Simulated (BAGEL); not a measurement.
# FCI/STO-3G (density fitting with qzvpp-jkfit) run of CH2O− (SMILES [CH2][O-])

Aim: the vertical doublet–quartet gap of CH2O− at FCI/STO-3G (density fitting with qzvpp-jkfit), from 2 runs. 

The calculation is run with BAGEL 1.2.2.

## Step 1: The system as given

CH2O−: 4 atoms, total charge -1, spin state doublet. SMILES: `[CH2][O-]`. Geometry: relaxed at GFN2-xTB.

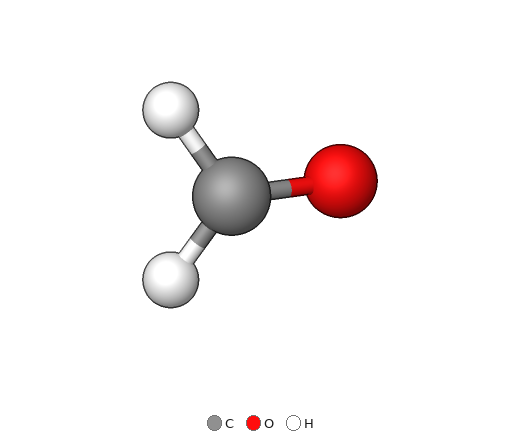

The structure, seen from a chosen angle (carbon grey, oxygen red, hydrogen white).

## Step 2: A single-point energy at FCI/STO-3G (density fitting with qzvpp-jkfit)

The input, input.json:

```json
{ "bagel": [

{
  "title": "molecule",
  "basis": "sto-3g",
  "df_basis": "qzvpp-jkfit",
  "angstrom": true,
  "geometry": [
    { "atom": "C", "xyz": [       0.036110,      -0.032540,      -0.180550 ] },
    { "atom": "O", "xyz": [       1.007360,       0.694860,       0.314680 ] },
    { "atom": "H", "xyz": [      -0.979250,       0.436130,      -0.296840 ] },
    { "atom": "H", "xyz": [      -0.064230,      -1.098450,       0.162710 ] }
  ]
},

{
  "title": "hf"
},

{
  "title": "fci",
  "nstate": 1,
  "charge": -1,
  "ncore": 2,
  "nspin": 1
}

]}
```

The run is started by

```sh
$ BAGEL_NUM_THREADS=1 BAGEL input.json > input.out
```

Standard output:

```text
* using 1 threads per process

  ===============================================================
  ===============================================================

  *** Geometry ***

  { "atom" : "C", "xyz" : [      0.068238,     -0.061492,     -0.341190 ] },
  { "atom" : "O", "xyz" : [      1.903635,      1.313095,      0.594659 ] },
  { "atom" : "H", "xyz" : [     -1.850514,      0.824166,     -0.560946 ] },
  { "atom" : "H", "xyz" : [     -0.121377,     -2.075770,      0.307477 ] },

  Number of auxiliary basis functions:      188

  Since a DF basis is specified, we compute 2- and 3-index integrals:
    o Being stored without compression. Storage requirement is 0.000 GB

  Number of basis functions:       12
  Number of electrons      :       16

    * METHOD: MOLECULE                             0.02

  *** RHF ***

  === Nuclear Repulsion ===
    29.3577171145

      * DIIS with orbital gradients will be used.

  === RHF iteration (sto-3g) ===
      0       -112.15667180          0.06418872           0.00
      1       -112.21654155          0.05821284           0.00
      2       -112.31933591          0.00429062           0.00
      3       -112.32118831          0.00159221           0.00
      4       -112.32149313          0.00061385           0.00
      5       -112.32152427          0.00009632           0.00
      6       -112.32152496          0.00001251           0.00
      7       -112.32152498          0.00000662           0.00
      8       -112.32152498          0.00000131           0.00
      9       -112.32152498          0.00000035           0.00
     10       -112.32152498          0.00000006           0.00
     11       -112.32152498          0.00000001           0.00
    * SCF iteration converged.

    * Permanent dipole moment:
           (    0.494170,     0.327271,     0.108949) a.u.

    * METHOD: HF                                   0.03

  ---------------------------
        FCI calculation
  ---------------------------

  Performs exactly the same way as Knowles & Handy 1984 CPL

  o alpha-beta strings
      length:           330
  o size of the space
      determinant space:  25200
      spin-adapted space: 13860

  o single displacement lists (alpha)
      length:          3360
  o single displacement lists (beta)
      length:          6300

     guess   0:   closed 111111....           open ......1...

  === FCI iteration ===

      0  0      -112.09368459     2.90e-03      0.02
      1  0      -112.21105147     1.07e-03      0.02
      2  0      -112.22107914     4.38e-04      0.02
      3  0      -112.22251079     1.75e-04      0.02
      4  0      -112.22275685     7.22e-05      0.02
      5  0      -112.22279823     3.41e-05      0.02
      6  0      -112.22280766     1.35e-05      0.02
      7  0      -112.22280920     5.28e-06      0.02
      8  0      -112.22280945     2.38e-06      0.02
      9  0      -112.22280949     9.42e-07      0.02
     10  0      -112.22280950     4.01e-07      0.02
     11  0      -112.22280950     1.70e-07      0.02
     12  0      -112.22280950     6.53e-08      0.02
     13  0      -112.22280950     2.76e-08      0.02
     14  0      -112.22280950     1.18e-08      0.02
     15  0      -112.22280950     4.66e-09      0.02
     16  0      -112.22280950     1.67e-09      0.02
     17  0      -112.22280950     5.95e-10      0.02
     18  0      -112.22280950     2.07e-10      0.03
     19  0 *    -112.22280950     7.34e-11      0.02

     * ci vector, state   0, <S^2> = 0.7500
       222222a...    -0.9534074450
       22222aa.b.     0.0977101494
       22222ba.a.    -0.0897274478
       222ba22..a     0.0773879484
       2222a22...    -0.0739793705
       222aa22..b    -0.0643840476
       2a2222ab..    -0.0550979841

    * METHOD: FCI                                  0.48

  ===============================================================
```

It took 0.7 s on 1 thread of Arm Neoverse V2, shared host.

## Step 3: The quartet at the same level

The input, input.json:

```json
{ "bagel" : [

{
  "title" : "molecule",
  "basis" : "sto-3g",
  "df_basis" : "qzvpp-jkfit",
  "angstrom" : "true",
  "geometry" : [
    { "atom" : "C", "xyz" : [    0.036110,   -0.032540,   -0.180550 ] },
    { "atom" : "O", "xyz" : [    1.007360,    0.694860,    0.314680 ] },
    { "atom" : "H", "xyz" : [   -0.979250,    0.436130,   -0.296840 ] },
    { "atom" : "H", "xyz" : [   -0.064230,   -1.098450,    0.162710 ] }
  ]
},
{ "title" : "hf" },
{ "title" : "fci", "nstate" : 1, "charge" : -1, "ncore" : 2, "nspin" : 3 }

]}
```

The run is started by

```sh
$ BAGEL_NUM_THREADS=1 BAGEL input.json > input.out
```

Standard output:

```text
* using 1 threads per process

  ===============================================================
  ===============================================================

  *** Geometry ***

  { "atom" : "C", "xyz" : [      0.068238,     -0.061492,     -0.341190 ] },
  { "atom" : "O", "xyz" : [      1.903635,      1.313095,      0.594659 ] },
  { "atom" : "H", "xyz" : [     -1.850514,      0.824166,     -0.560946 ] },
  { "atom" : "H", "xyz" : [     -0.121377,     -2.075770,      0.307477 ] },

  Number of auxiliary basis functions:      188

  Since a DF basis is specified, we compute 2- and 3-index integrals:
    o Being stored without compression. Storage requirement is 0.000 GB

  Number of basis functions:       12
  Number of electrons      :       16

    * METHOD: MOLECULE                             0.02

  *** RHF ***

  === Nuclear Repulsion ===
    29.3577171145

      * DIIS with orbital gradients will be used.

  === RHF iteration (sto-3g) ===
      0       -112.15667180          0.06418872           0.00
      1       -112.21654155          0.05821284           0.00
      2       -112.31933591          0.00429062           0.00
[... 8 lines of this table left out ...]
     11       -112.32152498          0.00000001           0.00
    * SCF iteration converged.

    * Permanent dipole moment:
[... 54 lines left out ...]
    ** throwing out 1 trial vectors **
     32  0      -111.79211503     3.10e-08      0.01
    ** throwing out 1 trial vectors **
     33  0      -111.79211503     1.38e-08      0.01
    ** throwing out 1 trial vectors **
     34  0      -111.79211503     8.14e-09      0.01
    ** throwing out 1 trial vectors **
     35  0      -111.79211503     6.10e-09      0.01
    ** throwing out 1 trial vectors **
     36  0      -111.79211503     4.39e-09      0.01
    ** throwing out 1 trial vectors **
     37  0      -111.79211503     2.67e-09      0.01
    ** throwing out 1 trial vectors **
     38  0      -111.79211503     1.29e-09      0.01
    ** throwing out 1 trial vectors **
     39  0      -111.79211503     5.73e-10      0.01
    ** throwing out 1 trial vectors **
     40  0      -111.79211503     2.44e-10      0.01
    ** throwing out 1 trial vectors **
     41  0      -111.79211503     1.13e-10      0.01
    ** throwing out 1 trial vectors **
     42  0 *    -111.79211503     6.07e-11      0.01

     * ci vector, state   0, <S^2> = 3.7500
       22222aaa..    -0.8899898032
       2222aa2a..    -0.2841120486
       22222aa..a     0.1371678615
       22a2a22a..     0.1114518119
       22a222a..a     0.1015157857
       22a222aa..    -0.0849855867
       2a2222a.a.     0.0788744374
       222b2aaa.a    -0.0757359648
       22b22aaaa.    -0.0747527741
       222a22a.a.     0.0738128929
       222a2aaa.b     0.0707276153
       2a222aa2..     0.0508462849

    * METHOD: FCI                                  0.44

  ===============================================================
```

It took 0.64 s on 1 thread of Arm Neoverse V2, shared host.

## Step 4: Results

At FCI/STO-3G (density fitting with qzvpp-jkfit), 2 core orbitals frozen:

```
                                        quantity          value
                           doublet: total energy  -112.22281 Eh
                           quartet: total energy  -111.79212 Eh
vertical energy of the quartet above the doublet      11.720 eV
```

What this shows: At this shape the quartet lies 11.72 eV (1131 kJ/mol) above the doublet. For an anion a state so high probably lies above electron detachment. In a minimal basis such a difference can be off by several eV, whatever the method.
